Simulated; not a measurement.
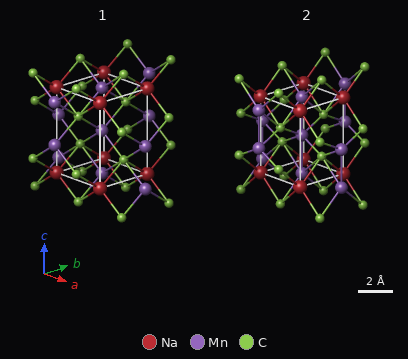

Two geometries of solid NaMn2C2 (a generated structure, set up in P-4m2) (coarse preliminary run), drawn at one scale. One is the start of a relaxation, the other its converged end. Style: ball-and-stick. Shown: the cell of the calculation, from a free direction.

The calculation used an electronic-structure code, DFT PBE, scalar-relativistic, plane waves, PAW. (plane-wave cutoff 420 eV; k-point mesh 4 × 4 × 4; occupations gaussian; smearing width 0.1 eV; collinear spin; cell and atoms relaxed; force threshold 0.04 eV/Å; at most 70 steps)

**Which one is relaxed?**

Structure 2 is the relaxed one. After 8 accepted moves (9 points after the start) the energy has fallen by 309 meV per atom. The largest force component goes from 0.38 to 0.028 eV/Å. Pressure: −14.37 GPa at the start and −0.14 GPa at the end. At 1 point the geometry stayed and the basis and grid were re-selected for the new cell (energy shift of 1.7 meV per atom at most each time). The largest moves relative to the cell, 0.32 Å, are those of C atoms. Mn and Na stay in place. The drawn cell changes as follows: a = b 3.803 → 3.464 Å (−8.9 %), c 5.379 → 4.796 Å (−10.8 %); the volume changes by −26.0 %. Among the contacts that change: C–Mn 2.329 → 1.943 Å, Mn–Mn 2.689 → 2.398 Å, Mn–Na 2.689 → 2.450 Å, C–Na 2.329 → 2.303 Å. Among the angles between lasting bonds that change: Mn–C–Mn 109.5° → 126.1°, C–Mn–C 109.5° → 126.1°, Mn–C–Mn 180.0° → 165.7°. The space group stays P-4m2 (No. 115). The run may lie on a higher electronic state than the lowest, so the end point isn't shown to be the ground-state structure. Cost: 3.6 min on 1 thread of Intel(R) Xeon(R) Processor @ 2.70GHz, on a shared host, peak memory 0.51 GiB.

Limits of the set-up: the k-point mesh is coarse for a cell with partly filled bands.
